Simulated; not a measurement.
## Electronic structure of CmSi3 (slab) in real space

```xyz
12
Lattice="4.1774 0.0000 0.0000 0.0000 4.1774 0.0000 0.0000 0.0000 25.4436" Properties=species:S:1:pos:R:3 pbc="T T T"
Si    2.0887    0.0000    7.5000
Si    0.0000    2.0887    7.5000
Cm    0.0000    0.0000    9.5887
Si    2.0887    2.0887    9.5887
Si    2.0887    0.0000   11.6773
Si    0.0000    2.0887   11.6773
Cm    0.0000    0.0000   13.7662
Si    2.0887    2.0887   13.7662
Si    2.0887    0.0000   15.8549
Si    0.0000    2.0887   15.8549
Cm    0.0000    0.0000   17.9436
Si    2.0887    2.0887   17.9436
```

Built by placing these elements on a known structure type; not relaxed (largest force 1.0 eV/Å); the SCF solution may not be the lowest one; Hubbard U of 4 eV on Cm f only; spin-polarised.

All numbers below come from DFT PBE+U, scalar-relativistic, plane waves, PAW.

In a PAW calculation such maps are meaningful between the atoms, not at the nuclei.

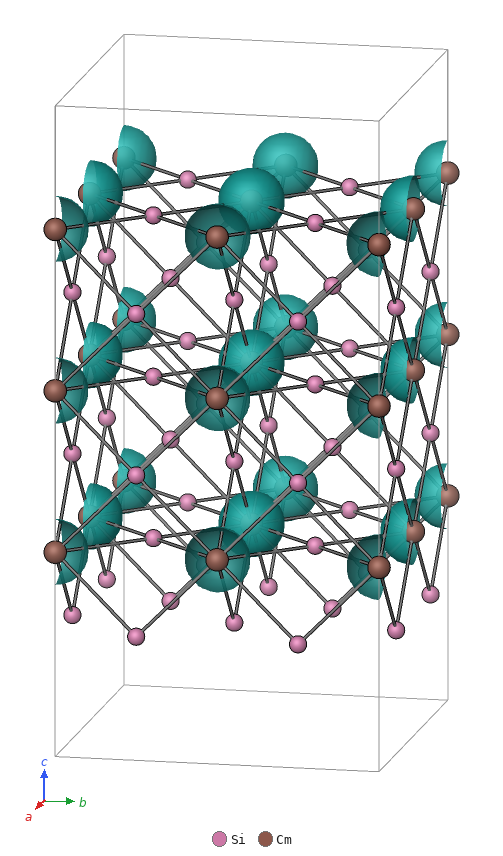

Figure 1. Isosurface of the magnetisation density (up minus down) at +0.6 e/Å³ (teal), seen slightly off an axis. Sticks mark near contacts.

**Where is the spin, and how is it ordered?**

The largest spin moments sit on Cm: +6.8 μB (×3) in one cell of 12 atoms, with smaller moments on Si (up to −0.06 μB): parallel moments (a ferromagnetic arrangement) in this solution. The cell of the calculation (12 atoms) carries 20.7 μB of net spin moment.

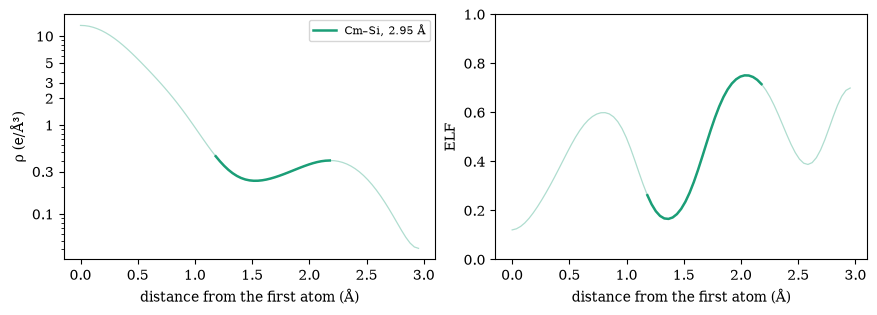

Figure 2. Valence pseudo-density and electron localisation function along straight lines between neighbouring atoms. Thin, pale parts lie inside the atomic spheres.

**What can be read from the curves?**

Cm–Si (2.95 Å): the density is about 0.24 e/Å³ at the midpoint; the ELF peaks at about 0.75 in the valence shell of Si, 0.9 Å from its nucleus, and drops to about 0.15 between the two atoms.

Cost: the PBE+U single point behind this (12 atoms in its input) took 23 s of wall time on 4 threads of Intel Xeon 6975P-C (Granite Rapids), with a peak memory of 1.4 GiB. The command was `dft run input.yaml --threads 4 --pin off --max-ram 10240MiB --backend cpu --events-out ev --progress --plain --runs-dir out`. The host was shared with other jobs. The program was a development build.
